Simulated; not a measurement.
# CHAlN (SMILES N#[C][AlH]) (doublet): what the fields show

```yaml
atoms:
  - { symbol: C, position_ang: [-0.9772, 1.4302, 1.1679] }
  - { symbol: Al, position_ang: [-0.1308, 0.2315, 2.4605] }
  - { symbol: N, position_ang: [-1.5521, 2.1507, 0.4551] }
  - { symbol: H, position_ang: [1.3037, -0.3268, 2.0476] }
```

Geometry: B3LYP-D3(BJ)/def2-SVP.

Method: isolated molecule in a Gaussian basis; Kohn-Sham density functional theory, functional PBE0.

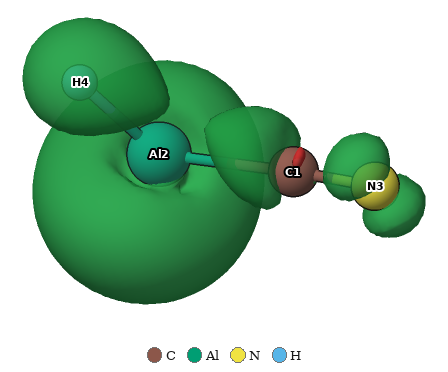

Figure 1. Isosurfaces of the spin density (α minus β) at +0.015 (green) and −0.015 e/Å³ (red), seen at an oblique angle.

### Where is the unpaired spin?

The unpaired spin (1 electron) lies mostly on Al2 (about 0.8) and H4 (about 0.1), in electrons by Hirshfeld's partition.

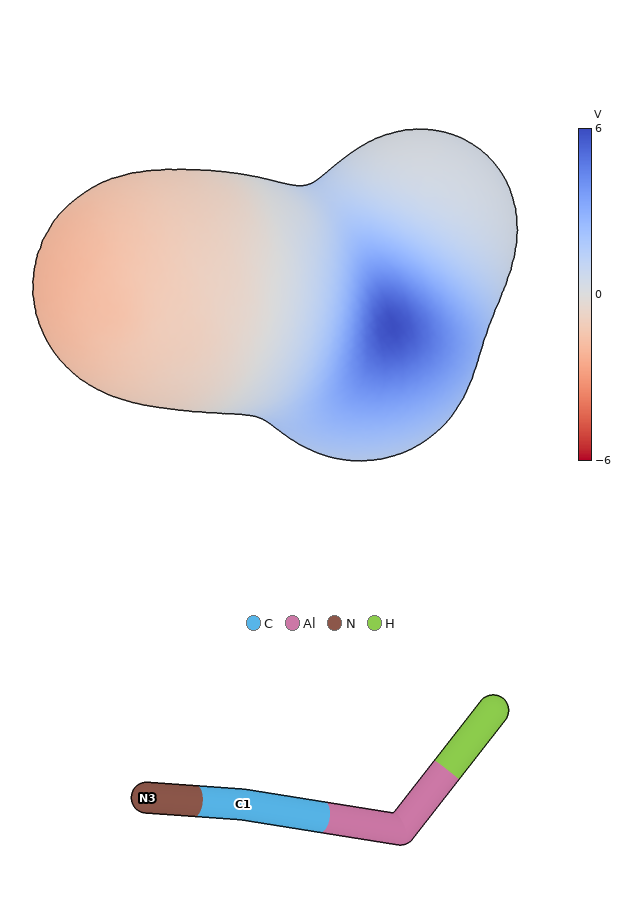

Figure 2. The molecular electrostatic potential painted on the density surface at 0.004 e/bohr³, seen at a tilt; the colour scale runs from red (negative) to blue (positive). The bare structure is drawn below in the same view.

### Which sites attract a positive test charge, and which a negative one?

A positive charge is drawn to the negative regions and a negative charge to the positive ones. The most negative region (about −1.9 V) lies over N3, the most positive (about +5.8 V) over Al2. N3 is a likely acceptor of a hydrogen bond.

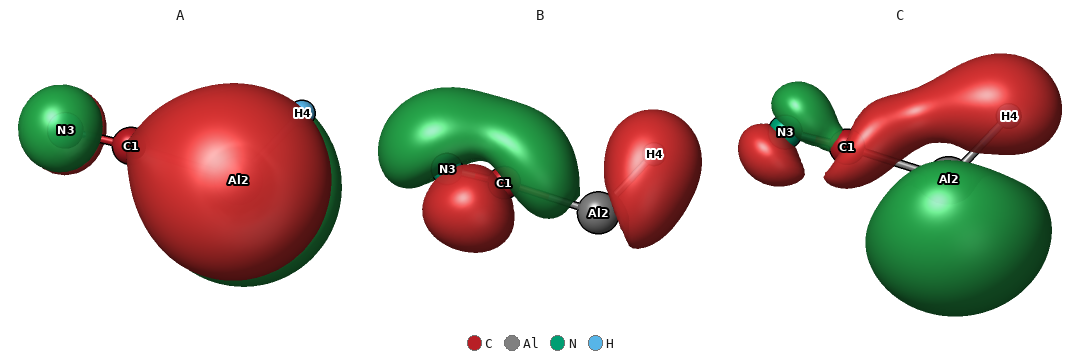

Figure 3. Three frontier orbitals at ±0.08 Å⁻³ᐟ² (green and red are the two phases), in no order.

### Which picture is the HOMO−1, the HOMO and the LUMO? All are α orbitals.

B is the HOMO−1 (α) (−9.76 eV). Its weight (Hirshfeld) is mainly on N3 (about 50 %), C1 (about 30 %), Al2 (about 10 %) and H4 (about 10 %); it is symmetric in the molecular plane (an in-plane orbital: σ, lone-pair or in-plane π type). C is the HOMO (α) (−6.60 eV). By Hirshfeld shares it lies mainly on Al2 (about 80 %), H4 (about 10 %) and C1 (about 5 %); it is symmetric in the molecular plane (an in-plane orbital: σ, lone-pair or in-plane π type). A is the LUMO (α) (−2.89 eV). Its weight (Hirshfeld) is mainly on Al2 (about 80 %), C1 (about 10 %) and N3 (about 10 %); it changes sign across the molecular plane (π type); π-antibonding (a node) across C1–N3.

### What is the gap between the highest occupied and lowest empty α orbitals?

3.71 eV between the orbital energies.

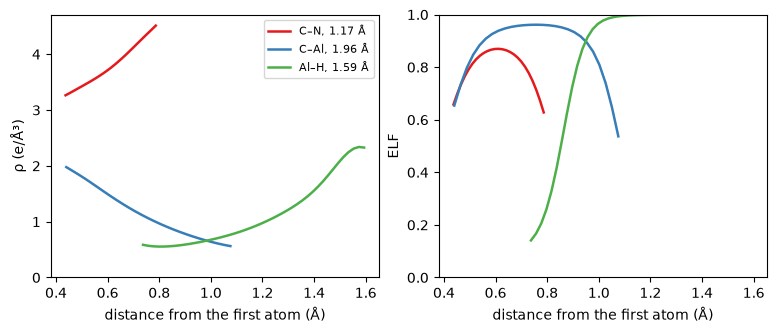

Figure 4. Total electron density and electron localisation function along straight lines between neighbouring atoms. The curves leave out the atomic cores.

### What can be read from the curves?

C–N (1.17 Å): ρ is about 3.7 e/Å³ halfway; the ELF peaks at about 0.85 between the atoms (a multiple bond).
C–Al (1.96 Å): ρ is about 0.67 e/Å³ halfway; the ELF peaks at about 0.95 between the atoms (a shared but strongly polarised pair).
Al–H (1.59 Å): ρ at the midpoint is about 0.55 e/Å³; the ELF climbs to about 1 towards the hydrogen.

The run behind this (4 atoms in its input) needed 15 s of wall time on one thread of AMD EPYC (Zen 3). Launch command: `dft run input.yaml --threads 1 --pin off --max-ram 2610MiB --events-out events.jsonl --progress --plain --runs-dir runs`. The host was shared, so the time is rough. The program was a development build.
